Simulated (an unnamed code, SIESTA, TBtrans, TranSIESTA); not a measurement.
# Green-function transport: 2 layers of CaO(001) between Li(100) leads (relaxed at zero bias, lead layers held)

A study of how the conductance of 2 layers of CaO(001) between Li(100) leads (relaxed at zero bias, lead layers held) changes with the level of theory. The current runs along the third cell vector; the first and last atoms are layers of the leads.

Main program and level: SIESTA 5.4.2, the unnamed code, TranSIESTA 5.4.2 and TBtrans 5.4.2; PBE, numerical atomic orbitals (DZP), PseudoDojo norm-conserving files converted to PSML; other levels are named step by step, in the first sound run; inputs show where later runs differ.

## 1. Starting point

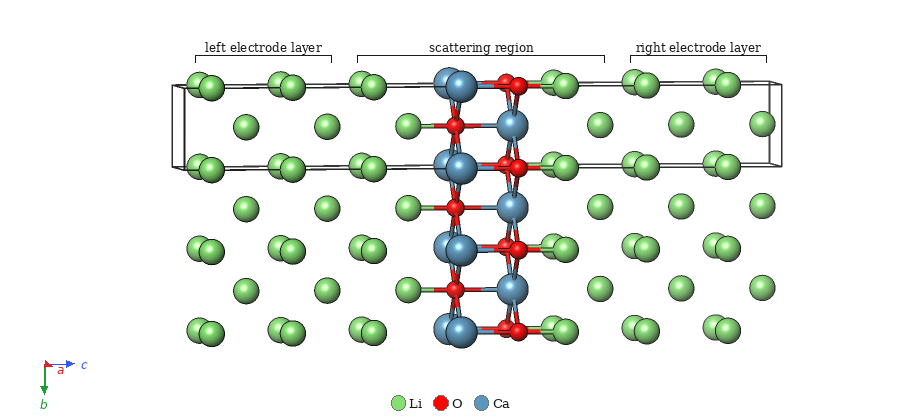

The cell as given, from the side, with the c axis across the page (lithium green, oxygen red, calcium blue). 1×3×1 cells are drawn. Some periodic images of atoms are drawn too.

The cell holds 16 atoms: 12 Li, 2 O and 2 Ca. Cell: a = 3.440 Å, b = 3.440 Å, c = 25.340 Å, α = 90.0°, β = 90.0°, γ = 90.0°. Regions: left electrode layer, 4 atoms (4 Li); scattering region, 8 atoms (4 Li, 2 O and 2 Ca); right electrode layer, 4 atoms (4 Li). The structure's axis is c.

## 2. Relaxing the channel

The cell was put together by a script, and a conductance hangs on how the channel binds, so the channel relaxes first, in a cell of fixed length. The input lists the atoms that are held; the electrode layers are among them, since they must match the electrode run.

The input, RELAX.fdf:

```
SystemLabel RELAX
NumberOfAtoms 16
NumberOfSpecies 3
%block ChemicalSpeciesLabel
  1 3 Li
  2 8 O
  3 20 Ca
%endblock ChemicalSpeciesLabel
LatticeConstant 1.0 Ang
%block LatticeVectors
  3.440000 0.000000 0.000000
  0.000000 3.440000 0.000000
  0.000000 0.000000 25.340000
%endblock LatticeVectors
AtomicCoordinatesFormat Ang
%block AtomicCoordinatesAndAtomicSpecies
  0.000000 0.000000 0.860000 1
  1.720000 1.720000 2.580000 1
  0.000000 0.000000 4.300000 1
  1.720000 1.720000 6.020000 1
  0.000000 0.000000 7.740000 1
  1.720000 1.720000 9.460000 1
  1.720000 1.720000 11.460000 2
  0.000000 0.000000 11.460000 3
  0.000000 0.000000 13.880000 2
  1.720000 1.720000 13.880000 3
  0.000000 0.000000 15.880000 1
  1.720000 1.720000 17.600000 1
  0.000000 0.000000 19.320000 1
  1.720000 1.720000 21.040000 1
  0.000000 0.000000 22.760000 1
  1.720000 1.720000 24.480000 1
%endblock AtomicCoordinatesAndAtomicSpecies
XC.Functional GGA
XC.Authors PBE
PAO.BasisSize DZP
PAO.EnergyShift 0.01 Ry
PAO.SplitNorm 0.15
Mesh.Cutoff 300 Ry
ElectronicTemperature 800 K
Spin non-polarized
MaxSCFIterations 100
SCF.MustConverge false
SCF.DM.Tolerance 0.0002
SCF.H.Tolerance 0.002 eV
SCF.Mixer.Method Pulay
SCF.Mixer.Weight 0.05
SCF.Mixer.History 10
WriteMullikenPop 1
PAO.Polarization.NonPerturbative true
%block kgrid.MonkhorstPack
  8 0 0 0.0
  0 8 0 0.0
  0 0 2 0.0
%endblock kgrid.MonkhorstPack
Diag.ParallelOverK true
MD.TypeOfRun Broyden
MD.Steps 40
MD.MaxForceTol 0.05 eV/Ang
MD.MaxDispl 0.15 Ang
Geometry.Must.Converge false
WriteForces true
WriteMDXmol true
%block Geometry.Constraints
  atom [1 -- 4]
  atom [13 -- 16]
%endblock Geometry.Constraints
```

On the command line:

```console
> OMP_NUM_THREADS=1 mpirun -n 4 siesta RELAX.fdf > relax.out
```

Numbers of over 12 decimals in the logs are rounded to 6 here.

Log:

```text
[set-up: chosen lines alone; mixer, timer, moment and ruler lines and repeats of a warning are left out throughout]
                           *  WELCOME TO SIESTA  *
reinit: Reading from file RELAX.fdf
reinit: System Label: RELAX
Semicore shell(s) with  2 electrons included in the valence for Li
Semicore shell(s) with  8 electrons included in the valence for Ca
%block PAO.Basis                 # Define Basis set
# WARNING: This information might be incomplete!
Li                    3                    # Species label, number of l-shells
 n=1   0   1                         # n, l, Nzeta
   2.447
   1.000
 n=2   0   2                         # n, l, Nzeta
   8.986      6.783
   1.000      1.000
 n=2   1   1                         # n, l, Nzeta
   8.986
   1.000
O                     3                    # Species label, number of l-shells
 n=2   0   2                         # n, l, Nzeta
   3.532      2.299
   1.000      1.000
 n=2   1   2                         # n, l, Nzeta
   4.300      2.782
   1.000      1.000
 n=3   2   1                         # n, l, Nzeta
   4.300
   1.000
Ca                    4                    # Species label, number of l-shells
 n=3   0   1                         # n, l, Nzeta
   3.189
   1.000
 n=4   0   2                         # n, l, Nzeta
   8.412      6.393
   1.000      1.000
 n=3   1   1                         # n, l, Nzeta
   3.626
   1.000
 n=4   1   1                         # n, l, Nzeta
   8.412
   1.000
%endblock PAO.Basis
siesta: System type = bulk
initatomlists: Number of atoms, orbitals, and projectors:     16   116   158
redata: Spin configuration                          = none
redata: Mesh Cutoff                                 =   300.0000 Ry
redata: Max. number of SCF Iter                     =      100
Total number of electrons:    68.000000
siesta: k-grid: Number of k-points = 77
  [ 1 -- 4 ]
  [ 13 -- 16 ]
                        Begin Broyden opt. move =      0
Attempting to read DM from file... Failed...
InitMesh: MESH = 36 x 36 x 270 = 349920
InitMesh: Mesh cutoff (required, used) =   300.000   302.684 Ry
[...]
iscf     Eharris(eV)        E_KS(eV)     FreeEng(eV)     dDmax    Ef(eV) dHmax(eV)
   scf:    1    -5303.569275    -5352.676801    -5352.747692  1.539752 -5.963113 10.960264
   scf:    2    -5350.310129    -5353.798906    -5353.874718  0.066941 -5.899431 13.810024
   scf:    3    -5356.292503    -5355.583426    -5355.656557  0.014699 -5.911600  8.001669
   scf:    4    -5360.408449    -5358.899036    -5358.971411  0.221107 -5.842298  2.564823
   scf:    5    -5359.094000    -5359.016569    -5359.090049  0.022695 -5.828123  1.972153
   scf:    6    -5358.650143    -5358.934015    -5359.008799  0.045084 -5.789055  3.005317
   scf:    7    -5357.765174    -5358.782988    -5358.858027  0.052273 -5.751839  4.288532
   scf:    8    -5353.194082    -5357.551008    -5357.624236  0.061424 -5.841958  9.078807
   scf:    9    -5359.360232    -5358.590259    -5358.664231  0.019110 -5.808424  5.325586
   scf:   10    -5358.792746    -5358.694270    -5358.768258  0.006168 -5.809442  4.765753
   scf:   11    -5359.170280    -5358.964435    -5359.038661  0.011994 -5.802163  2.819928
   scf:   12    -5359.046151    -5359.107815    -5359.182590  0.016116 -5.776271  0.572877
[... 55 or more further cycles, with the geometry moves between them ...]
   scf:    3    -5392.888657    -5359.105237    -5359.179572  1.919860 -5.759541  1.474345
   scf:    4    -5359.140718    -5359.124517    -5359.198993  0.001374 -5.762333  1.123837
   scf:    5    -5359.152442    -5359.141887    -5359.216643  0.002785 -5.767940  0.588117
   scf:    6    -5359.142731    -5359.142314    -5359.217066  0.000177 -5.768277  0.561459
   scf:    7    -5359.145885    -5359.144201    -5359.218930  0.000898 -5.770041  0.439213
   scf:    8    -5359.147884    -5359.146561    -5359.221271  0.002698 -5.776115  0.171317
mix: Pulay -- inversion failed, > SVD [rank/size] 3 / 7
   scf:    9    -5359.147344    -5359.147076    -5359.221746  0.000200 -5.776300  0.100733
   scf:   10    -5359.147136    -5359.147108    -5359.221775  0.000123 -5.776542  0.092115
   scf:   11    -5359.147165    -5359.147146    -5359.221811  0.000141 -5.776818  0.078962
   scf:   12    -5359.147183    -5359.147218    -5359.221866  0.000535 -5.777958  0.040123
   scf:   13    -5359.147268    -5359.147262    -5359.221907  0.000561 -5.778861  0.002321
   scf:   14    -5359.147263    -5359.147262    -5359.221907  0.000035 -5.778867  0.001121
SCF Convergence by DM+H criterion
max |DM_out - DM_in|         :     0.0000348227
max |H_out - H_in|      (eV) :     0.0011208243
SCF cycle converged after 14 iterations
[...]
siesta: E_KS(eV) =            -5359.1473
[...]
Max    0.032572    constrained
[...]
outcoor: Relaxed atomic coordinates (Ang):
[...]
siesta: Final energy (eV):
siesta:  Band Struct. =   -2105.484038
siesta:       Kinetic =    3027.826306
siesta:       Hartree =    7231.458020
siesta:         Edftu =       0.000000
siesta:       Eso     =       0.000000
siesta:    Ext. field =       0.000000
siesta:         Exch. =   -1104.413147
siesta:         Corr. =     -70.969103
siesta:     Bulk bias =       0.000000
siesta:   Exch.-corr. =   -1175.382250
siesta:  Ion-electron =  -18258.725967
siesta:       Ion-ion =    3815.676629
siesta:       Ekinion =       0.000000
siesta: D3 dispersion =       0.000000
siesta:         Total =   -5359.147262
siesta:         Fermi =      -5.778867
[...]
WARNING: BASIS_ENTHALPY and BASIS_HARRIS_ENTHALPY files are deprecated. They will be removed in future releases.
[...]
Mulliken Atomic Populations:
Atom #   charge [q] valence [e]  Species
     1    -0.000757    3.000757  Li
     2     0.008421    2.991579  Li
     3    -0.004472    3.004472  Li
     4     0.045845    2.954155  Li
     5    -0.059366    3.059366  Li
     6    -0.037849    3.037849  Li
     7    -0.950464    6.950464  O
     8     0.998619    9.001381  Ca
     9    -0.950465    6.950465  O
    10     0.998617    9.001383  Ca
    11    -0.037859    3.037859  Li
    12    -0.059368    3.059368  Li
    13     0.045858    2.954142  Li
    14    -0.004450    3.004450  Li
    15     0.008440    2.991560  Li
    16    -0.000751    3.000751  Li
--------------------
 Total     0.000000
[...]
Job completed
Job completed
```

The steps of the relaxation:

| step | energy less that of the first step (eV) |
| --- | --- |
| 1 | 0.0000 |
| 2 | -0.0105 |
| 3 | -0.0289 |
| 4 | -0.0315 |
| 5 | -0.0317 |

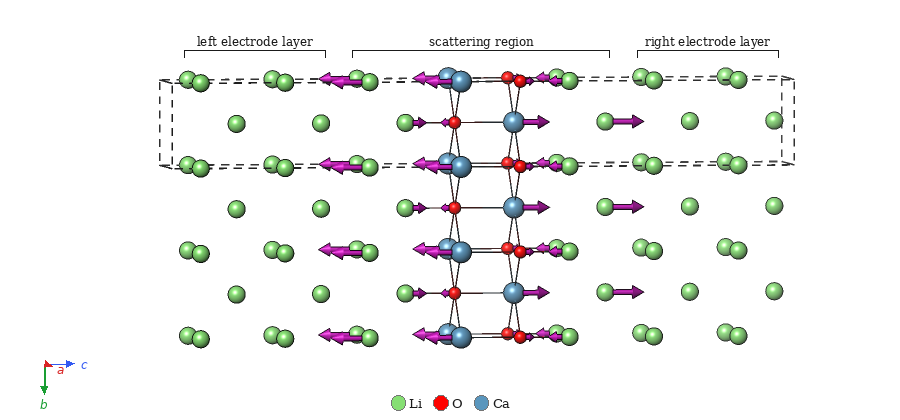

Displacements in the relaxation, exaggerated; the longest in the cell stands for 0.05 Å. 1×3×1 cells are drawn. Some periodic images of atoms are drawn too.

The atoms that moved most (Å):

| atom | dx | dy | dz | length |
| --- | --- | --- | --- | --- |
| Li5 | 0.000 | 0.000 | -0.051 | 0.051 |
| Li12 | 0.000 | 0.000 | 0.051 | 0.051 |
| Ca8 | 0.000 | 0.000 | -0.043 | 0.043 |
| Ca10 | 0.000 | 0.000 | 0.043 | 0.043 |
| Li6 | 0.000 | 0.000 | 0.023 | 0.023 |
| Li11 | 0.000 | 0.000 | -0.023 | 0.023 |
| O9 | 0.000 | 0.000 | 0.015 | 0.015 |
| O7 | 0.000 | 0.000 | -0.015 | 0.015 |

This step gave:

- free energy: -5359.2219 eV
- Fermi energy: -5.779 eV
- orbitals: 116
- largest force component on a free atom: 0.03257 eV/Å
- geometry steps: 6

The path lists 5 of the run's 6 geometries; the energy of the last one is missing from the table. From the first geometry to the last the energy changes by -0.0333 eV.

## 3. The same cell by plane waves

This step: PBE, plane waves with PAW; transmission by layers (unnamed code).

Plane waves have no basis tied to the atoms, so this run checks the orbital bases from outside. It uses PAW potentials and a periodic cell whose end atoms stand for the leads. Level: PBE, plane waves with PAW; transmission by layers.

The input, input.yaml:

```yaml
crystal:
  lattice:
    - [3.44, 0.0, 0.0]
    - [0.0, 3.44, 0.0]
    - [0.0, 0.0, 25.34]
  atoms:
    - { symbol: Li, position: [0.0, 0.0, 0.0339384373] }
    - { symbol: Li, position: [0.5, 0.5, 0.1018153118] }
    - { symbol: Li, position: [0.0, 0.0, 0.1696921863] }
    - { symbol: Li, position: [0.5, 0.5, 0.2375690608] }
    - { symbol: Li, position: [-3.0e-10, 1.2e-09, 0.3034497126] }
    - { symbol: Li, position: [0.5000000002, 0.5000000005, 0.3742332455] }
    - { symbol: O, position: [0.4999999999, 0.5, 0.4516750108] }
    - { symbol: Ca, position: [8.0e-10, 0.0, 0.4505384944] }
    - { symbol: O, position: [-2.0e-10, 9.0e-10, 0.5483250447] }
    - { symbol: Ca, position: [0.5000000014, 0.5, 0.5494614492] }
    - { symbol: Li, position: [-2.0e-10, 0.0, 0.6257667977] }
    - { symbol: Li, position: [0.5, 0.5000000003, 0.6965502758] }
    - { symbol: Li, position: [0.0, 0.0, 0.7624309394] }
    - { symbol: Li, position: [0.5, 0.5, 0.8303078139] }
    - { symbol: Li, position: [0.0, 0.0, 0.8981846884] }
    - { symbol: Li, position: [0.5, 0.5, 0.9660615629] }
kpoints:
  mp_grid: { grid: [8, 8, 1] }
hamiltonian:
  xc: pbe
scf:
  occupations: { method: fermi_dirac, width: 0.05 }
output:
  transmission: { leads: [[0, 2]], e_range: [-1.0, 1.0], de: 0.04, kmesh: [14, 14] }
  write_potential: true
  write_density: true
  volumetric_format: npy
```

On the command line:

```console
> dft run input.yaml --threads 4 --pin off --max-ram 8192MiB --backend cpu --events-out ev --progress --plain --runs-dir out
```

Log:

```text
Warning: the atoms were moved onto the symmetric positions of the space group found under crystal.symmetry.tolerance 1.0e-5 (fractional; no operation is sought that the atoms, as they stand in a round, miss by more than twice it, and no atom is moved by as much as it), and the run uses the moved positions. Before a round's move an operation carried an atom to 1.53e-6 Å from where it should land, the largest such dist [...]
Engine: dft, aarch64-unknown-linux-gnu
Pseudopotentials: kind: paw
Pseudopotential: Li, paw, valence charge 3, recommended cutoff 420 eV (normal), Li.paw
Pseudopotential: O, paw, valence charge 6, recommended cutoff 420 eV (normal), O.paw
Pseudopotential: Ca, paw, valence charge 10, recommended cutoff 420 eV (normal), Ca.paw
Functional definition: PBE
  parameter kappa = 0.804
  parameter beta = 0.066725
  exchange = pbe_x(kappa = kappa, mu = beta*pi^2/3)
  correlation = pbe_c(beta = beta)
Crystal: 16 atoms, lattice volume = 299.863 Å³
Basis set: ecut = 420 eV, 5833 PW (Γ)
Bands: 50, of which v1, the nominal top of the filled ones, is band 34 counted from 1 (33 counted from 0)
Symmetry: 16 space group operations
Space group: P4/nmm (ITA 129), of the structure as read, at distance tolerance 6.7e-5 Å
k-points: 15 of 64
Non-local potential: Li, projectors of the file, l = 0: 3, l = 1: 2, l = 2: 1
Non-local potential: O, projectors of the file, l = 0: 2, l = 1: 2, l = 2: 1
Non-local potential: Ca, projectors of the file, l = 0: 3, l = 1: 2, l = 2: 2
PAW form: soft (Blöchl's): semilocal exchange-correlation on the pseudo side does not see the compensation charge
PAW one-centre angular grid: Li, 110 points (default); XC on 64 Gauss nodes
PAW one-centre angular grid: O, 110 points (default); XC on 64 Gauss nodes
PAW one-centre angular grid: Ca, 110 points (default); XC on 64 Gauss nodes
Initial density: superposition of atomic densities (neutral atoms: chi_scale 0, normalization atom), corrected by the library's trained network
Initial wavefunctions: pseudopotential atomic-orbital guess
Functional: x = pbe(κ = 0.804, μ = 0.219515), c = pbe(β = 0.066725)
SCF iter   1: F=—  HF=-7231.366207 eV  |F-HF|=—  |Δ(HF+E_count)|=         —  Δρ=1.25e-3  dr2=5.69e-2  ethr=1.77e-3  ⟨swp⟩=9.1  Hψ=3976  notcnv=0  defer=40
preconditioner: auto → Kerker (q_TF=auto, 2.131 Å⁻¹)  [metal: Δε(μ)=0.095 eV  Ē_g=5.395 eV  σ=0.050 eV  W_gap=0.44  n_scr=52 (ndim 8)  ℏωp=10.5 eV  f_vac=0.000  D(μ)=3.76/eV (n_scr^D=12)]
SCF iter   2: F=—  HF=-7231.366385 eV  |F-HF|=—  |Δ(HF+E_count)|=   1.78e-4  Δρ=8.73e-4  dr2=2.44e-2  ethr=8.37e-5  ⟨swp⟩=1.1  Hψ=873  notcnv=0  defer=61
SCF iter   3: F=—  HF=-7231.366685 eV  |F-HF|=—  |Δ(HF+E_count)|=   3.00e-4  Δρ=1.35e-3  dr2=9.41e-3  ethr=3.60e-5  ⟨swp⟩=2.0  Hψ=766  notcnv=0  defer=61
SCF iter   4: F=—  HF=-7231.365594 eV  |F-HF|=—  |Δ(HF+E_count)|=   1.09e-3  Δρ=4.07e-4  dr2=2.59e-3  ethr=1.38e-5  ⟨swp⟩=2.0  Hψ=751  notcnv=0  defer=61
SCF iter   5: F=—  HF=-7231.365335 eV  |F-HF|=—  |Δ(HF+E_count)|=   2.59e-4  Δρ=1.10e-4  dr2=1.23e-3  ethr=3.80e-6  ⟨swp⟩=1.5  Hψ=680  notcnv=0  defer=61
SCF iter   6: F=—  HF=-7231.365197 eV  |F-HF|=—  |Δ(HF+E_count)|=   1.38e-4  Δρ=1.07e-4  dr2=3.59e-4  ethr=1.81e-6  ⟨swp⟩=1.4  Hψ=665  notcnv=0  defer=61
SCF iter   7: F=—  HF=-7231.365166 eV  |F-HF|=—  |Δ(HF+E_count)|=   3.02e-5  Δρ=1.05e-4  dr2=7.93e-5  ethr=5.28e-7  ⟨swp⟩=1.7  Hψ=676  notcnv=0  defer=61
SCF iter   8: F=—  HF=-7231.365195 eV  |F-HF|=—  |Δ(HF+E_count)|=   2.83e-5  Δρ=4.39e-5  dr2=1.50e-5  ethr=1.17e-7  ⟨swp⟩=1.9  Hψ=772  notcnv=0  defer=64
SCF iter   9: F=—  HF=-7231.365193 eV  |F-HF|=—  |Δ(HF+E_count)|=   1.58e-6  Δρ=1.64e-5  dr2=2.55e-6  ethr=2.21e-8  ⟨swp⟩=2.0  Hψ=736  notcnv=0  defer=64
SCF iter  10: F=-7231.365193 eV  HF=-7231.365193 eV  |F-HF|=1.88e-8  |Δ(HF+E_count)|=   3.34e-7  Δρ=2.02e-6  dr2=2.29e-8  ethr=1.47e-10  ⟨swp⟩=10.8  Hψ=3132  notcnv=0
SCF 1 converged in 10 iterations: F = -7231.365193 eV  dr2 = 2.29e-8
  greatest PAW one-centre occupation: 1.000 electrons in one spin orbital (limit 2), on the Li atom at site 10 (counted from 0), in its partial waves of l = 0
transmission: 123 of 1224 steps passed
transmission: 251 of 1224 steps passed
[...]
transmission: 1224 of 1224 steps passed
SCF converged after 10 iterations
Free energy (F): -7231.365193 eV
Harris-Foulkes:  -7231.365193 eV  (|F-HF|=1.88e-8)
Internal energy: -7231.331117 eV  (E = F + TS)
E sigma→0 (E₀):  -7231.348155 eV
Entropy (-TS):   -0.034076 eV (-2.130 meV/atom)
Fermi energy:    2.862380 eV
--- Per-component energies (eV) ---
  E_band       = -1487.846140
  E_kinetic    = 1163.853129
  E_local      = -15769.752294  (includes V_loc(G=0)·N_el)
  E_nonlocal   = -176.086626
  E_hartree    = 7168.268698
  E_xc         = -546.583768
  E_vxc        = -691.080676  (∫ρ·V_xc dr)
  E_paw        = -2284.357964  (= ΣΔE_a)
  E_vpaw       = -351.316648  (= ΣTr[D̂ρ^β])
  E_aug_tail   = 0.004897  (compensation charges beyond the density's cutoff)
  E_ewald      = 3213.322812
  E_smearing   = -0.034076  (= −TS)
  E_closure    = -0.000000  (closes the sum)
  Σ components = -7231.365193   (vs F -7231.365193, Δ=0.00e0)
--- Band table (eV; the first three rows and the last of 15) ---
  k-point 0: bands = [... 30 lower, -0.2216, 0.2818, 0.6519, 1.4361, 2.0039, 3.1268, 3.8059, 3.9681, ... 12 higher]
  k-point 1: bands = [... 30 lower, -0.0554, 0.4163, 0.8171, 1.5636, 2.1569, 3.2329, 3.9527, 4.3360, ... 12 higher]
  k-point 2: bands = [... 30 lower, 0.3820, 0.8244, 1.2501, 1.9320, 2.5384, 3.4643, 4.1229, 4.7021, ... 12 higher]
  k-point 14: bands = [... 30 lower, 3.3331, 3.3331, 3.3595, 3.3595, 4.1102, 4.1102, 4.1233, 4.1233, ... 12 higher]
--- Transmission ---
  basis      : 101 plane waves across, 34 finite elements along
  points     : 36, standing for a mesh of 14 x 14
  energies   : 51 from -1.000000 to 1.000000 eV about the Fermi level, 0.040000 eV apart; the leads are filled to 0.000000 eV, and channels, transmission and decay are at 0.000000 eV
  crystal 0  : Li2, at the sites [0, 2], period 3.4400 Å, over 13.76 Å; its Hamiltonian steps by up to 38.1 meV: too much for a lead, lay more layers or, if its atoms are ordered, name the step of that order
    offset         : up to 0.0000 Å between an atom of the period and one for which it stands
    channels       : 1.229592e0 a spin
    conductance    : none, the energies end too early or step too widely for 300 K: set another output.transmission.e_range or a lower de, or, where they end at an eighth of basis.ecutwfc, a higher one
    slowest decay  : 0.1678 /Å at (0.5000, 0.4286)
  junction   : crystal 0 to crystal 0, 0.70 to 22.60 Å
    transmission   : 7.551074e-2 a spin
    conductance    : none, the energies end too early or step too widely for 300 K: set another output.transmission.e_range or a lower de, or, where they end at an eighth of basis.ecutwfc, a higher one
```

The job ended after 68 s (4 threads; peak memory 0.74 GiB; 4.3 min of CPU time).

Reading the cycles: dr2 is the Hartree energy of the density residual (eV), the measure of convergence; HF is the Harris–Foulkes estimate of the energy, which meets the free energy F at convergence.

This step gave:

- free energy: -7231.3652 eV
- transmission at the Fermi level: 0.07551

One spin. Table of transmission by energy, zero at the Fermi level:

| energy (eV) | transmission |
| --- | --- |
| -1.000 | 0.0357 |
| -0.920 | 0.0371 |
| -0.800 | 0.0388 |
| -0.720 | 0.0403 |
| -0.600 | 0.0434 |
| -0.520 | 0.0452 |
| -0.400 | 0.0491 |
| -0.320 | 0.0518 |
| -0.200 | 0.0583 |
| -0.120 | 0.0658 |
| 0.000 | 0.0755 |
| 0.120 | 0.103 |
| 0.200 | 0.120 |
| 0.320 | 0.147 |
| 0.400 | 0.204 |
| 0.480 | 0.214 |
| 0.600 | 0.230 |
| 0.720 | 0.240 |
| 0.800 | 0.275 |
| 0.880 | 0.317 |
| 1.000 | 0.313 |

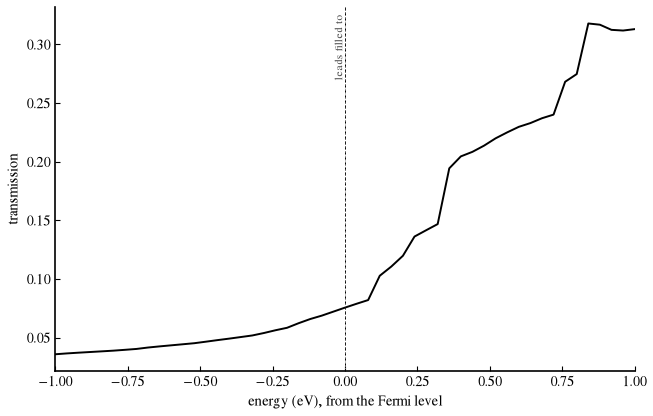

Transmission against energy.

One spin. The open channels of the lead by energy, zero at the Fermi level:

| energy (eV) | open channels of the lead |
| --- | --- |
| -1.000 | 0.862 |
| -0.920 | 0.903 |
| -0.800 | 0.903 |
| -0.720 | 0.985 |
| -0.600 | 0.985 |
| -0.520 | 0.985 |
| -0.400 | 1.05 |
| -0.320 | 1.09 |
| -0.200 | 1.15 |
| -0.120 | 1.19 |
| 0.000 | 1.23 |
| 0.120 | 1.27 |
| 0.200 | 1.31 |
| 0.320 | 1.26 |
| 0.400 | 1.28 |
| 0.480 | 1.22 |
| 0.600 | 1.26 |
| 0.720 | 1.18 |
| 0.800 | 1.24 |
| 0.880 | 1.20 |
| 1.000 | 1.04 |

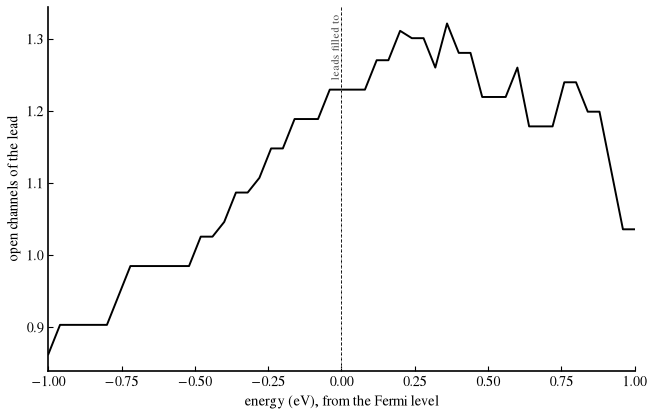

Open channels of the lead, plotted against energy.

The transmission at the Fermi level is 0.0755.

(Part 1 of 5 ends here.)

[Logs are printed without paths, hosts, clocks, repeated set-up lines and the standing remarks that a program may print on its own settings, such as how far it seeks lower states.]

[Hosts, paths, dates, database ids (printed as entryN), source tags and the programs' standing remarks are cut or masked in the printed files.]

[The hand estimate by Mott's formula is printed only where it lies within 25 % of the full integral.]
